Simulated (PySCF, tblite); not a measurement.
# C2H6BNO2Si: geometry, infrared bands and NMR shifts

Aim: predict the infrared bands and NMR shifts of C2H6BNO2Si (`N#CC[SiH2]B(O)O`).

Programs: tblite 0.8.0 and PySCF 2.14.0, with density-fitted response routines of our own. Each step states its level of theory. These are calculated values for one molecule in the gas phase, unless marked as measured. Atoms count from 0, in the outputs and in this text.

## Step 1: Starting geometry

13 atoms, charge 0, multiplicity 1; geometry from: force field or distance geometry start.

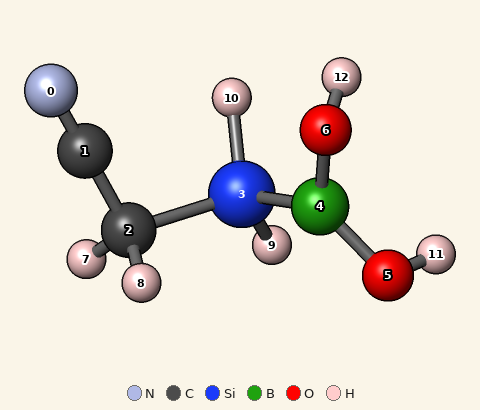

As it starts; nitrogen light blue, carbon dark grey, silicon blue, boron green, oxygen red, hydrogen pink, atoms numbered.

## Step 2: Relaxing the molecule with GFN2-xTB

What the job is given:

```
{"job": {"kind": "relax", "xc": "GFN2-xTB", "basis": "xTB"}, "charge": 0, "multiplicity": 1}
N     -2.502700     1.905600     0.765000
C     -2.117600     0.855300     0.519300
C     -1.612000    -0.504100     0.249800
Si    -0.089500    -0.342800    -0.854900
B      1.385900    -0.092900     0.415500
O      2.363300    -1.159000     0.534700
O      1.672500     1.276000     0.858800
H     -2.396400    -1.115600    -0.187800
H     -1.272700    -1.016500     1.169600
H      0.103600    -1.466600    -1.736800
H     -0.278600     0.945700    -1.549600
H      2.943700    -1.109200    -0.250800
H      1.796000     1.824500     0.049400
```

The run is started by

```sh
> OMP_NUM_THREADS=1 python probes_run.py task.json out
```

This one command runs all jobs of the session in turn.

Standard output:

```text
step      E/eV     max force
  0    -580.26522    2.400
  1    -580.50186    1.828
  2    -580.43957    7.454
  3    -580.70747    1.786
  4    -580.77223    0.956
  5    -580.89038    0.872
  6    -581.02465    1.979
  7    -581.10464    1.128
  8    -581.25141    1.316
  9    -581.35743    0.771
 10    -581.40086    0.652
 11    -581.39768    2.073
 12    -581.43858    0.398
 13    -581.45141    0.306
 14    -581.46907    0.368
 15    -581.47834    0.336
 16    -581.50308    0.574
 17    -581.52841    1.755
 18    -581.58038    0.841
 19    -581.69431    1.076
 20    -581.71367    2.861
 21    -581.72679    3.421
 22    -581.86778    1.393
 23    -581.91308    0.848
 24    -581.95106    0.702
 25    -581.99608    0.693
 26    -582.01275    0.533
 27    -582.02449    0.228
 28    -582.02990    0.397
 29    -582.03591    0.259
 30    -582.04129    0.167
 31    -582.04568    0.115
 32    -582.04746    0.114
 33    -582.05116    0.132
 34    -582.05370    0.146
 35    -582.05635    0.128
 36    -582.05768    0.100
 37    -582.05835    0.088
 38    -582.05883    0.067
 39    -582.05941    0.092
 40    -582.05999    0.080
 41    -582.06051    0.073
 42    -582.06102    0.062
 43    -582.06168    0.075
 44    -582.06255    0.112
 45    -582.06361    0.112
 46    -582.06481    0.135
 47    -582.06617    0.143
 48    -582.06786    0.128
 49    -582.06998    0.168
 50    -582.07209    0.159
 51    -582.07347    0.091
 52    -582.07423    0.085
 53    -582.07500    0.080
 54    -582.07611    0.119
 55    -582.07759    0.153
 56    -582.07932    0.140
 57    -582.08107    0.092
 58    -582.08267    0.109
 59    -582.08442    0.115
 60    -582.08652    0.121
 61    -582.08962    0.138
 62    -582.09243    0.178
 63    -582.09614    0.226
 64    -582.09893    0.188
 65    -582.10219    0.189
 66    -582.10507    0.229
 67    -582.10896    0.324
 68    -582.11170    0.324
 69    -582.11543    0.296
 70    -582.11825    0.175
 71    -582.12066    0.141
 72    -582.12241    0.275
 73    -582.12368    0.236
 74    -582.12060    0.602
 75    -582.12653    0.124
 76    -582.12762    0.079
 77    -582.12930    0.132
 78    -582.12978    0.133
 79    -582.13035    0.095
 80    -582.13091    0.084
 81    -582.13173    0.102
 82    -582.13252    0.142
 83    -582.13309    0.094
 84    -582.13349    0.085
 85    -582.13397    0.052
 86    -582.13472    0.080
 87    -582.13577    0.162
 88    -582.13692    0.173
 89    -582.13791    0.141
 90    -582.13885    0.083
 91    -582.14026    0.169
 92    -582.14271    0.254
 93    -582.14593    0.277
 94    -582.14899    0.240
 95    -582.15146    0.107
 96    -582.15247    0.297
 97    -582.15378    0.131
 98    -582.15476    0.100
 99    -582.15748    0.117
100    -582.15978    0.152
101    -582.16356    0.141
102    -582.16578    0.175
103    -582.16498    0.295
104    -582.16829    0.117
105    -582.16891    0.092
106    -582.16968    0.058
107    -582.17030    0.088
108    -582.17056    0.070
109    -582.17105    0.070
110    -582.17160    0.088
111    -582.17222    0.103
112    -582.17276    0.076
113    -582.17310    0.050
114    -582.17331    0.044
115    -582.17355    0.052
116    -582.17386    0.069
117    -582.17422    0.059
118    -582.17461    0.082
119    -582.17498    0.054
120    -582.17515    0.053
121    -582.17536    0.046
122    -582.17556    0.040
123    -582.17586    0.051
124    -582.17619    0.045
125    -582.17642    0.040
126    -582.17655    0.035
127    -582.17661    0.035
128    -582.17667    0.029
129    -582.17672    0.028
130    -582.17679    0.024
131    -582.17688    0.031
132    -582.17701    0.035
133    -582.17714    0.028
134    -582.17725    0.024
135    -582.17732    0.017
136    -582.17736    0.016
137    -582.17740    0.016
138    -582.17746    0.021
139    -582.17755    0.031
140    -582.17769    0.046
141    -582.17789    0.060
142    -582.17814    0.065
143    -582.17836    0.047
144    -582.17849    0.032
145    -582.17855    0.014
146    -582.17858    0.013
147    -582.17860    0.008
```

The steps of the relaxation: (not every step is listed) (the energy doesn't fall at every step)

```csv
step,energy from step 0 (eV),largest force (eV/Å)
0,0.0000,2.3997
1,-0.2366,1.8276
2,-0.1744,7.4544
3,-0.4422,1.7862
4,-0.5070,0.9563
5,-0.6252,0.8717
6,-0.7594,1.9788
7,-0.8394,1.1276
8,-0.9862,1.3165
21,-1.4616,3.4207
34,-1.7885,0.1462
47,-1.8010,0.1432
60,-1.8213,0.1213
73,-1.8585,0.2364
86,-1.8695,0.0804
99,-1.8923,0.1166
112,-1.9075,0.0758
125,-1.9112,0.0400
138,-1.9122,0.0213
142,-1.9129,0.0652
143,-1.9131,0.0471
144,-1.9133,0.0316
145,-1.9133,0.0136
146,-1.9134,0.0130
147,-1.9134,0.0085
```

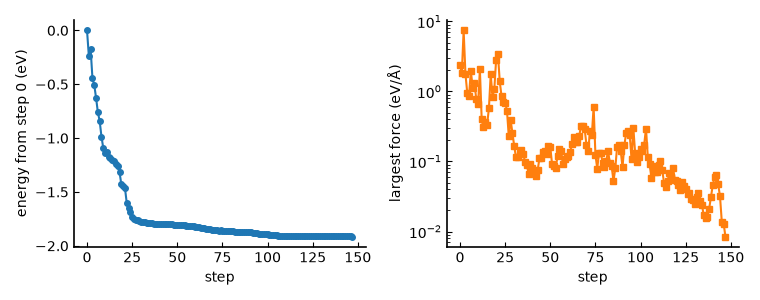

Energy and largest force along the relaxation.

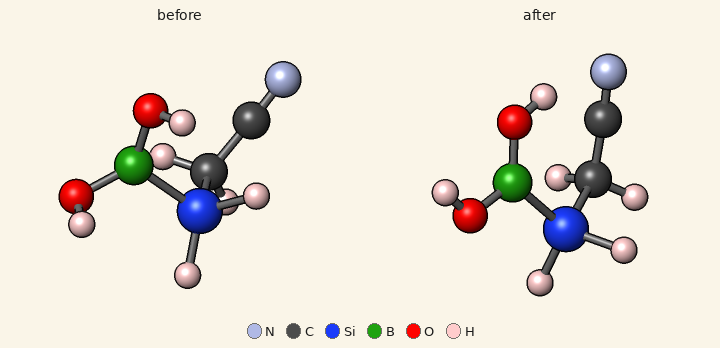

Before and after, at one scale.

Close pairs (by a distance rule), those that changed most:

```csv
bond,before (Å),after (Å),change (Å)
B4–O6,1.467,1.353,-0.114
B4–O5,1.451,1.353,-0.098
C2–Si3,1.888,1.953,+0.065
C1–C2,1.475,1.418,-0.057
Si3–H9,1.442,1.471,+0.029
O6–H12,0.986,0.960,-0.025
Si3–B4,1.963,1.982,+0.019
O5–H11,0.978,0.961,-0.017
```

The end geometry stands in the next job.

## Step 3: Harmonic vibrations with GFN2-xTB

What the job is given:

```
{"job": {"kind": "ir", "xc": "GFN2-xTB", "basis": "xTB"}, "charge": 0, "multiplicity": 1}
N     -1.382381     1.888623     1.311933
C     -1.606540     0.908843     0.757037
C     -1.745534    -0.311132     0.047840
Si    -0.101584    -0.615869    -0.960723
B      1.493875    -0.013712     0.048564
O      2.638856    -0.688734    -0.204660
O      1.571321     1.005689     0.934820
H     -2.605109    -0.260009    -0.616995
H     -1.910764    -1.117953     0.761888
H     -0.196176    -2.042494    -1.305760
H     -0.352216     0.109638    -2.222232
H      3.407857    -0.372415     0.276455
H      0.784006     1.510011     1.154106
```

Standard output:

```text
mode    cm-1     km/mol
  1      49.4      1.09
  2      60.6      8.71
  3     108.3      8.62
  4     151.1      2.73
  5     233.3      5.86
  6     323.8     15.25
  7     372.1      6.42
  8     374.2      1.60
  9     466.9      3.46
 10     495.9     37.82
 11     565.7     43.41
 12     599.0      2.70
 13     648.7     22.17
 14     666.2     16.60
 15     673.0    204.09
 16     702.3    272.75
 17     751.9    178.14
 18     806.3    287.31
 19     964.5     78.08
 20     978.0    234.19
 21    1028.2      6.09
 22    1066.0      2.12
 23    1147.6     77.16
 24    1224.1    226.70
 25    1248.7    293.24
 26    1415.2      8.12
 27    2165.9    375.33
 28    2216.8    295.15
 29    2379.0    318.06
 30    2984.8     11.53
 31    3008.9      8.70
 32    3540.9     86.06
 33    3562.9      9.92
```

The strongest bands and the atoms that carry them (share of the mass-weighted mode):

```csv
cm⁻¹,km/mol,atoms
702,272.8,"H9 24 %, C2 20 %, Si3 20 %, H8 15 %"
806,287.3,"H9 47 %, H10 46 %"
978,234.2,"H12 63 %, O5 20 %"
1224,226.7,"B4 62 %, O6 18 %, H11 12 %"
1249,293.2,"B4 68 %, O5 17 %"
2166,375.3,H10 95 %
2217,295.1,H9 95 %
2379,318.1,"C1 61 %, N0 38 %"
```

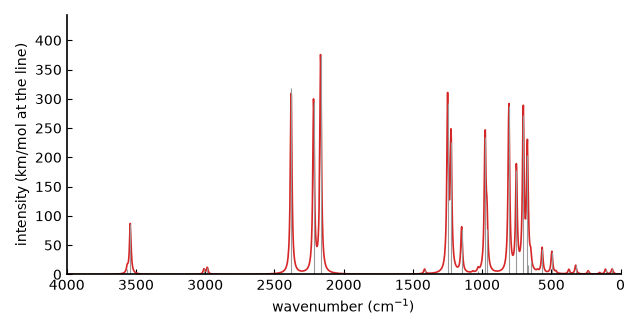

The infrared spectrum from these modes, unscaled. Lines are broadened to a width of 14 cm⁻¹ (Lorentzian).

## Step 4: Nuclear shieldings: PBE0/pcSseg-1

Same as in step 3 but for these lines:

```diff
@@ -1,2 +1,2 @@
-{"job": {"kind": "ir", "xc": "GFN2-xTB", "basis": "xTB"}, "charge": 0, "multiplicity": 1}
+{"job": {"kind": "nmr", "xc": "PBE0", "basis": "pcSseg-1"}, "charge": 0, "multiplicity": 1}
 N     -1.382381     1.888623     1.311933
```

Method: GIAO PBE0/pcSseg-1 NMR shielding, non-relativistic, gas phase.

Standard output:

```text
coarse grid: 11840 points
cycle   1  E = -598.7293562359  dE =  8.944e-01  |g| = 9.114e-01  |ddm| = 3.273e+00
cycle   2  E = -598.4795025600  dE =  2.499e-01  |g| = 1.456e+00  |ddm| = 1.622e+00
cycle   3  E = -598.8726468782  dE = -3.931e-01  |g| = 2.494e-01  |ddm| = 1.111e+00
cycle   4  E = -598.8846778690  dE = -1.203e-02  |g| = 8.764e-02  |ddm| = 2.011e-01
cycle   5  E = -598.8862009761  dE = -1.523e-03  |g| = 1.716e-02  |ddm| = 6.528e-02
cycle   6  E = -598.8862653638  dE = -6.439e-05  |g| = 4.328e-03  |ddm| = 1.640e-02
cycle   7  E = -598.8862686479  dE = -3.284e-06  |g| = 1.728e-03  |ddm| = 3.564e-03
final grid: 111192 points
cycle   8  E = -598.9434388658  dE = -3.244e-05  |g| = 8.274e-03  |ddm| = 2.387e-02
cycle   9  E = -598.9434268405  dE =  1.203e-05  |g| = 1.180e-02  |ddm| = 1.284e-02
cycle  10  E = -598.9434518227  dE = -2.498e-05  |g| = 1.023e-03  |ddm| = 7.531e-03
cycle  11  E = -598.9434520269  dE = -2.041e-07  |g| = 2.685e-04  |ddm| = 8.780e-04
cycle  12  E = -598.9434520377  dE = -1.082e-08  |g| = 1.391e-04  |ddm| = 2.435e-04
cycle  13  E = -598.9434520410  dE = -3.310e-09  |g| = 4.741e-05  |ddm| = 1.132e-04
cycle  14  E = -598.9434520414  dE = -4.031e-10  |g| = 1.927e-05  |ddm| = 3.874e-05
converged SCF energy = -598.9434520414

GIAO shielding tensors (ppm)
atom      isotropic    diamagn.    paramagn.     s11        s22        s33       span
  0 N      -19.787     341.221    -361.007   -194.189   -160.363    295.192    489.381
  1 C       56.979     264.582    -207.603    -65.534    -52.785    289.256    354.790
  2 C      192.894     256.683     -63.789    183.424    185.508    209.749     26.325
  3 Si     435.287     881.619    -446.333    408.872    424.623    472.365     63.493
  4 B       72.314     198.839    -126.525     58.114     63.023     95.805     37.691
  5 O      185.798     385.766    -199.968     64.079    233.612    259.703    195.625
  6 O      164.470     391.683    -227.213      1.348    230.149    261.915    260.567
  7 H       30.046      28.645       1.401     24.965     27.549     37.623     12.658
  8 H       30.156      30.357      -0.201     25.357     27.913     37.198     11.841
  9 H       27.856      29.452      -1.596     24.122     26.008     33.438      9.316
 10 H       27.646      29.528      -1.882     24.041     26.124     32.773      8.732
 11 H       26.766      30.179      -3.413     21.821     22.150     36.328     14.507
 12 H       24.279      35.506     -11.227     16.809     22.627     33.401     16.592
```

It took 35 s on 1 thread of Arm Neoverse N1, shared host; peak memory 0.72 GiB.

The references, computed at this level on geometries of the same kind, shield at (ppm): 1H TMS 31.72, 13C TMS 186.9, 29Si TMS 349.2, 15N NH3 267.7, 17O H2O 336.1, 11B BF3·OEt2 100.1. Their shielding less the atom's gives the shift. The references are single molecules in the gas phase, so shifts against H2O, NH3, PH3, H3PO4 or CFCl3 are not on the usual liquid scales and can be off by tens of ppm. Atoms listed in one row are averaged.

| atoms | environment | σ (ppm) | δ (ppm) | δ scaled to CDCl3 |
| --- | --- | --- | --- | --- |
| C1 | nitrile carbon | 57.0 | 129.9 | 124.9 |
| C2 | sp3 CH2 bonded to Si, α to a nitrile | 192.9 | -6.0 | -7.7 |
| H11, H12 | hydrogen on an oxygen bonded to B | 25.52 | 6.19 | – |
| H9, H10 | hydrogen on a silicon bonded to C, B | 27.75 | 3.97 | – |
| H7, H8 | hydrogen on an sp3 CH2 bonded to Si, α to a nitrile | 30.10 | 1.62 | 1.63 |
| N0 | nitrile nitrogen | -19.8 | 287.5 | – |
| Si3 | silicon bonded to C, B, 2 H | 435.3 | -86.1 | – |
| B4 | boron bonded to 2 O, Si | 72.3 | 27.8 | – |
| O5, O6 | oxygen bonded to B, H | 175.1 | 160.9 | – |

The scaled column applies a straight-line fit of computed shieldings to shifts measured in CDCl3 (root-mean-square error 0.16 ppm for H, 1.9 ppm for C).

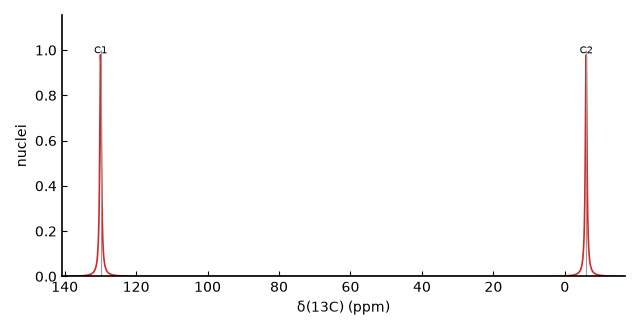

13C lines at the computed shifts, without couplings. Lines are broadened to a width of 0.54 ppm (Lorentzian).

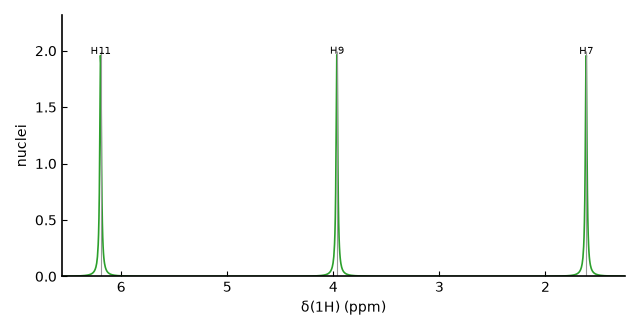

1H lines at the computed shifts, without couplings. Lines are broadened to a width of 0.02 ppm (Lorentzian).

The run also stored atomic charges by several schemes (e):

| atoms | Mulliken | IAO | Hirshfeld | ESP fit |
| --- | --- | --- | --- | --- |
| N0 | -0.31 | -0.29 | -0.23 | -0.52 |
| C1 | 0.05 | 0.16 | 0.09 | 0.43 |
| C2 | -0.49 | -0.57 | -0.13 | -0.55 |
| Si3 | 0.43 | 0.58 | 0.29 | 0.39 |
| B4 | 0.32 | 0.27 | 0.16 | 0.51 |
| O5, O6 | -0.41 | -0.53 | -0.25 | -0.68 |

ESP fit charges:

N0 -0.52; C1 0.43; C2 -0.55; Si3 0.39; B4 0.51; O5 -0.70; O6 -0.66; H7 0.21; H8 0.19; H9 -0.10; H10 -0.11; H11 0.48; H12 0.43

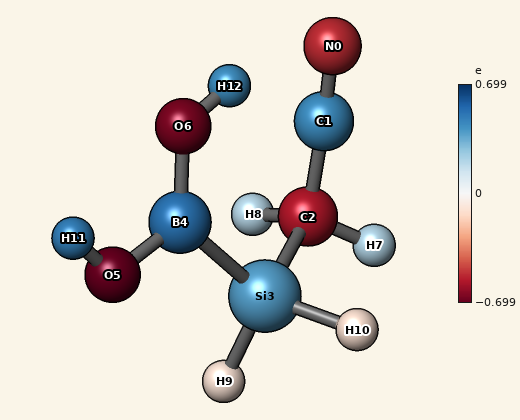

ESP fit charges, as colours on the atoms.

Mayer bond orders: N0–C1 2.94, C1–C2 1.06, C2–Si3 0.79, Si3–B4 0.92, B4–O5 1.25, B4–O6 1.24.

## Step 5: Summary of results

| quantity | value |
| --- | --- |
| strongest single infrared mode (GFN2-xTB) | 2166 cm⁻¹, 375 km/mol |
| zero-point energy (GFN2-xTB) | 52.9 kcal/mol |
| 13C shifts against TMS (PBE0/pcSseg-1) | 129.9, -6.0 ppm |
| 1H shifts against TMS (PBE0/pcSseg-1, means over atoms taken as alike) | 6.19, 3.97, 1.62 ppm |
| 15N shifts against NH3 (PBE0/pcSseg-1) | 287.5 ppm |
| 29Si shifts against TMS (PBE0/pcSseg-1) | -86.1 ppm |
| 11B shifts against BF3·OEt2 (PBE0/pcSseg-1) | 27.8 ppm |
| 17O shifts against H2O (PBE0/pcSseg-1, means over atoms taken as alike) | 160.9 ppm |

Over 147 steps the energy fell by 1.913 eV; of the close pairs, B4–O6 changed most, 1.467 to 1.353 Å. No mode is imaginary among the 33: a minimum at this level. The strongest single mode, at 2166 cm⁻¹, moves mainly H10. GFN2-xTB is a fitted tight-binding method: band positions and strengths are rough. Its intensities can rank the bands wrongly. At PBE0/pcSseg-1: The largest span, 489 ppm, is at N0, where the paramagnetic term is -361 ppm.
